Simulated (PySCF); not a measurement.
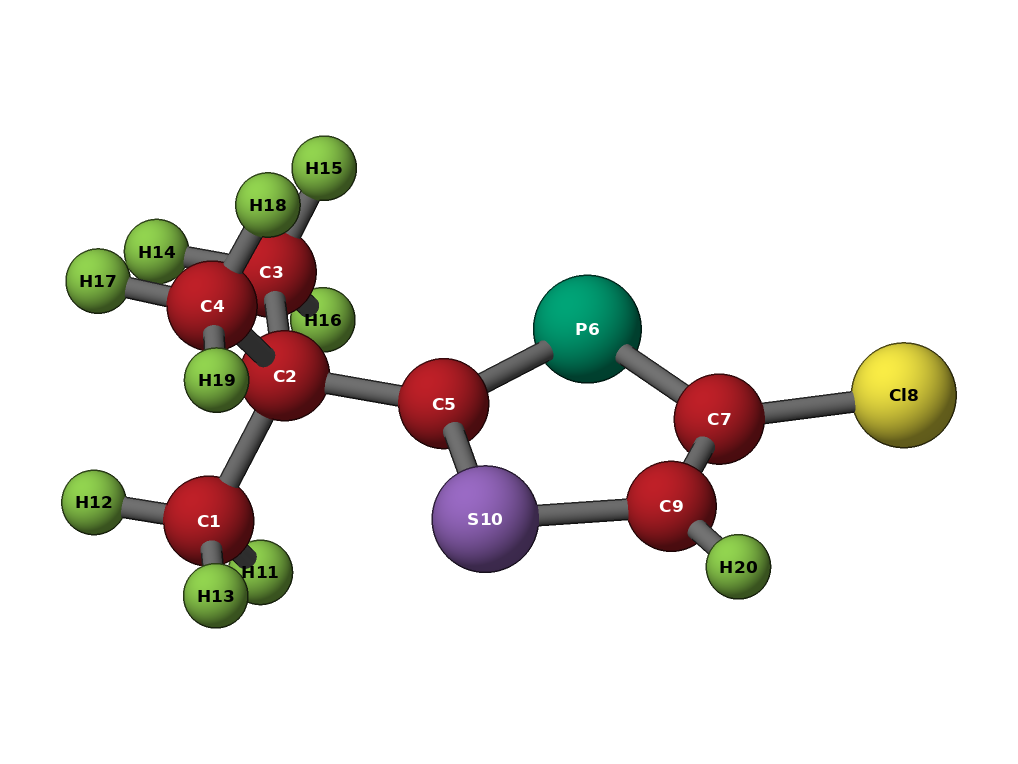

The geometry was computed by an optimisation with GFN2-xTB. No frequency run is at hand to confirm it as a minimum. Method: GIAO PBE0/pcSseg-1 NMR shielding, non-relativistic, gas phase (PySCF 2.14.0). Principal shieldings σ11 ≤ σ22 ≤ σ33, span Ω = σ33 − σ11, skew κ = 3(σiso − σ22)/Ω.

Give the shielding tensors of the Cl atoms.

```tsv
atom	σ11	σ22	σ33	σiso	Ω	κ
Cl8	473.8	737.6	993.4	734.9	519.6	−0.02
```

Shieldings and span in ppm.

The geometry is semi-empirical. Around P such bond lengths and angles can be off by a tenth of an ångström or more and by several degrees, and values that hang on the shape move with them.

Run time: the PBE0/pcSseg-1 NMR shielding run behind this (20 atoms in its input) needed 59 s (wall time) on one thread (processor not recorded).
